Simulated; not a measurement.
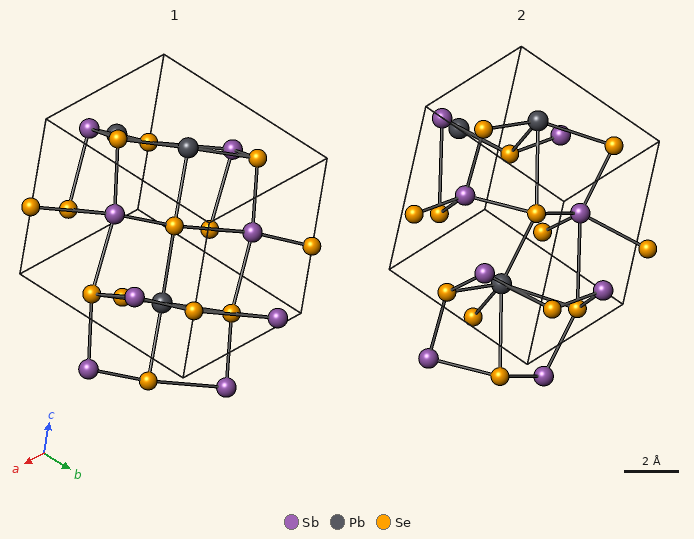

Two geometries of solid Sb2PbSe4 (built on the Cu2HgI4-121 type type), drawn at one scale. One is the start of a relaxation, the other its converged end. The picture is a ball-and-stick view of the cell of the calculation, seen from a free direction.

The calculation used an electronic-structure code, DFT, PBEsol, plane waves, PAW. Set-up: plane-wave cutoff 420 eV; k-point mesh 4 × 4 × 4; occupations fermi dirac; smearing width 0.05 eV; no spin polarisation; cell and atoms relaxed; force threshold 0.01 eV/Å; at most 120 steps.

### Which of the two is the end point?

Structure 1 is the relaxed one. Case: shaken. Over 20 accepted moves (26 points after the start) the energy falls by 211 meV per atom. The largest force component goes from 1.5 to 0.0067 eV/Å. Pressure: 3.25 GPa at the start and 0.00 GPa at the end. The line search rejected the trial steps at points 11, 13, 21, 23 of the run. The SCF was repeated twice at an unchanged geometry on a basis and grid sized afresh for the cell, which shifted the energy by 4.4 meV per atom at most. The largest move relative to the cell is that of a Se atom, 0.74 Å roughly along [0 −1 1]. Largest moves by element: Se 0.74 Å, Sb 0.73 Å, Pb 0.54 Å. Cell: a 6.178 → 7.340 Å (+18.8 %), b 6.240 → 7.208 Å (+15.5 %), c 6.276 → 5.856 Å (−6.7 %), α 111.6° → 112.9°, β 112.1° → 114.4°, γ 105.5° → 110.5°. Volume +12.0 %. Among the contacts that change: Sb–Se 3.714 → 2.768 Å, Sb–Se 2.541 → 3.482 Å, Sb–Se 2.589 → 3.471 Å, Se–Se 3.350 → 4.196 Å. New bonds form, among them: Sb–Se (3.71 → 2.77 Å). Among the angles between lasting bonds that change: Se–Pb–Se 142.2° → 96.3°, Se–Sb–Se 135.3° → 91.6°, Sb–Se–Sb 135.8° → 92.5°. The space group stays P1 (No. 1). Cost: 12 min on 4 threads of Intel(R) Xeon(R) Processor @ 2.50GHz (Skylake/Cascade Lake), on a shared host, peak memory 0.9 GiB.
